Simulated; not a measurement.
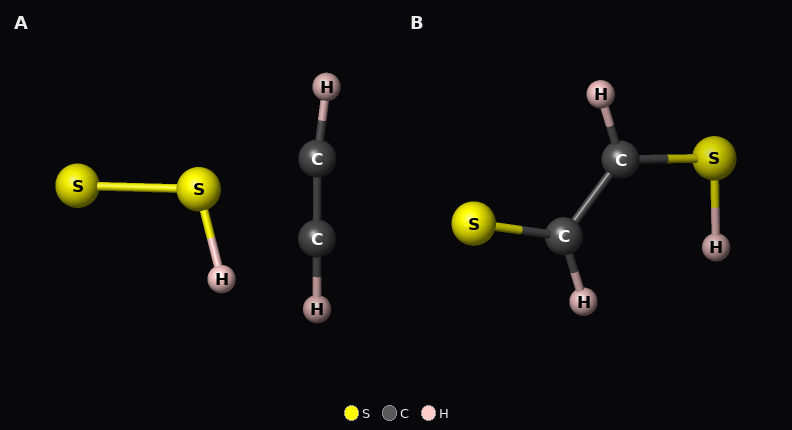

2 stationary structures of one formula. Charge +1, singlet. Geometries: PBE0-D4/def2-TZVP. Electronic energies: RHF-CCSD(T) (frozen core)/def2-TZVPP, without zero-point energy. No frequency run is at hand to confirm each as a minimum. Each is one conformer, not always the lowest.

Which structure is the most stable?

Answer. B is lowest (Cs); A lies 48.9 kcal/mol above it (C1).

Give E(B) − E(A) in kcal/mol at these levels too: RHF-CCSD(T) (frozen core)/def2-TZVPP; r2SCAN-D4/def2-TZVPP; PBE0-D4/def2-TZVPP; B3LYP-D4/def2-TZVPP; PBE-D4/def2-TZVPP; PBE0-D4/def2-TZVP; ωB97M-V/def2-TZVPP.

| level | E(B) − E(A) (kcal/mol) |
| --- | --- |
| RHF-CCSD(T) (frozen core)/def2-TZVPP | −48.9 |
| r2SCAN-D4/def2-TZVPP | −45.8 |
| PBE0-D4/def2-TZVPP | −49.4 |
| B3LYP-D4/def2-TZVPP | −45.8 |
| PBE-D4/def2-TZVPP | −44.3 |
| PBE0-D4/def2-TZVP | −49.4 |
| ωB97M-V/def2-TZVPP | −48.5 |

Run times: 14 timed runs behind this (inputs of 7 atoms) took 2.3 to 51 s of wall time each (median 5.5 s), on 2 threads of Arm Neoverse V2. The hosts were shared with other jobs. The program was a development build.
